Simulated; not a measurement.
## Electronic structure of BH6LiSi2 in real space

```xyz
10

Li   -1.8515    1.2443    1.1588
B    -0.7139    0.1981   -0.2734
Si    0.4215    1.6104    0.3751
Si    1.0739   -0.5316   -0.3098
H    -1.7951   -0.3444   -0.1778
H    -1.2775   -2.8395   -1.1922
H    -0.2075    2.0795    1.7140
H     1.3836   -1.7939    0.4242
H     2.1397   -0.2900   -1.3128
H    -1.4931   -3.5493   -1.2831
```

Geometry: PBE0-D4/def2-TZVP; at this geometry the atoms fall into two loosely joined parts.

These are results of RKS PBE0-D4/def2-TZVPP, not measurements.

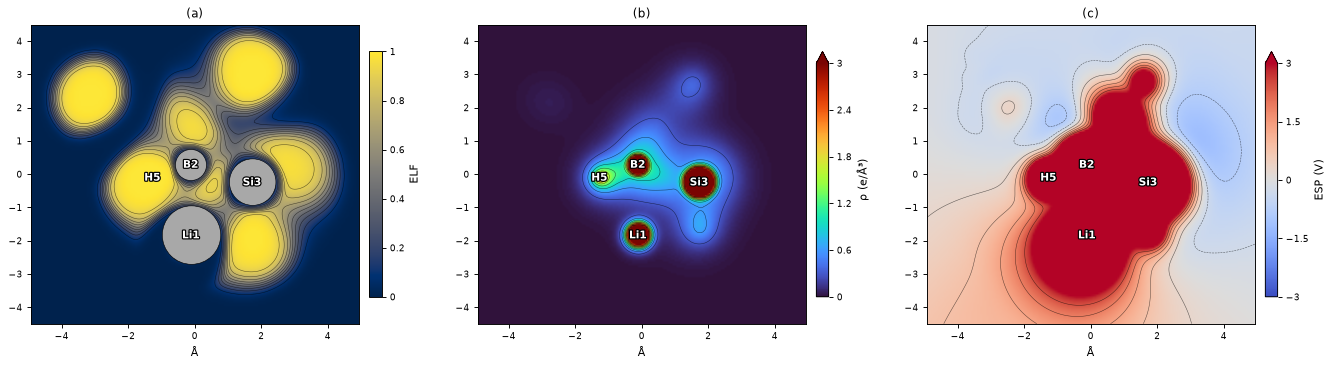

Figure 1. (a) electron localisation function; (b) total electron density; (c) electrostatic potential on the plane of atoms Li1, B2 and Si3. Grey discs cover the atomic cores in the ELF map.

What do the fields say about this system?

The plane passes through Li, B, Si and H nuclei.
Si–B (1.92 Å): the density is about 0.76 e/Å³ at the midpoint; the ELF peaks at about 0.85 between the atoms: a covalent bond.
Li–B (2.11 Å): the density is about 0.32 e/Å³ at the midpoint; the ELF peaks at about 0.75 in the valence shell of B, 0.9 Å from its nucleus, and is about 0.65 at the midpoint.
Li–Si (2.43 Å): the density is about 0.3 e/Å³ at the midpoint; the ELF peaks at about 0.55 in the valence shell of Si, 1.1 Å from its nucleus, and is about 0.55 at the midpoint.
B–H (1.21 Å): ρ at the midpoint is about 1.1 e/Å³; the ELF climbs to about 1 towards the hydrogen, as it does in any bond to H (a covalent bond by its length).
In this plane, outside the dense part of the molecule, the potential is most negative (−1.2 V) near H9, which lies off the plane.

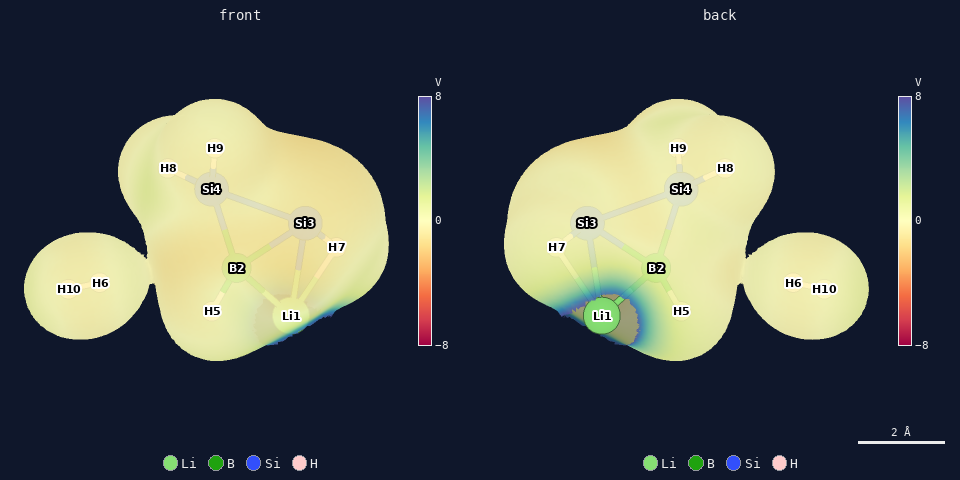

Figure 2. The molecular electrostatic potential painted on the density surface at 0.004 e/bohr³, seen from the front and from behind; red is negative and blue positive.

Where is the surface potential most negative and most positive?

The most negative region (about −1.2 V) lies over H9, the most positive (about +6.9 V) over Li1.

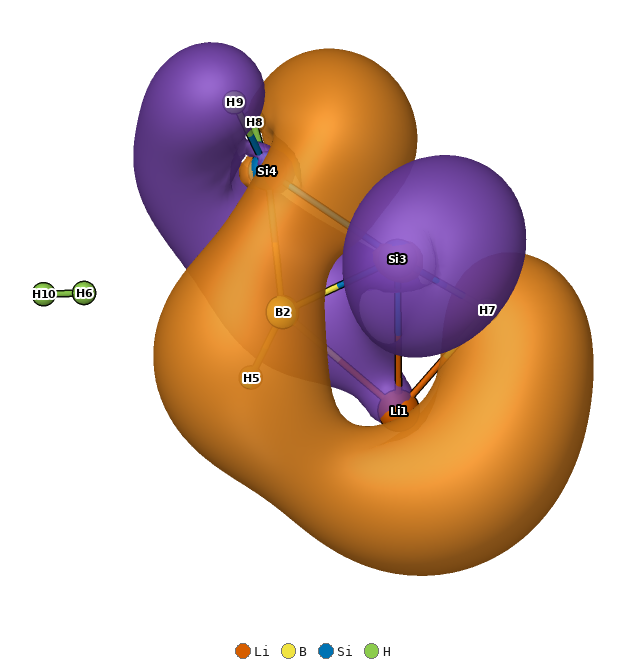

Figure 3. One frontier orbital at ±0.06 Å⁻³ᐟ² (orange and purple are the two phases), seen at a tilt.

Which orbital is it: HOMO or LUMO?

The LUMO, at −1.62 eV. By Hirshfeld shares it lies mainly on Li1 (about 25 %), B2 (about 20 %), Si3 (about 20 %), Si4 (about 20 %) and H7 (about 5 %).

Timing: the PBE0-D4/def2-TZVPP run behind this (10 atoms in its input) took 3.5 s (wall time) on 2 threads of Intel Xeon Platinum 8559C. Command: `dft run in.yaml --threads 2 --pin off --events-out ev --progress --plain --max-ram 4352MiB`. The host was shared, so the time is rough. The program was a development build.
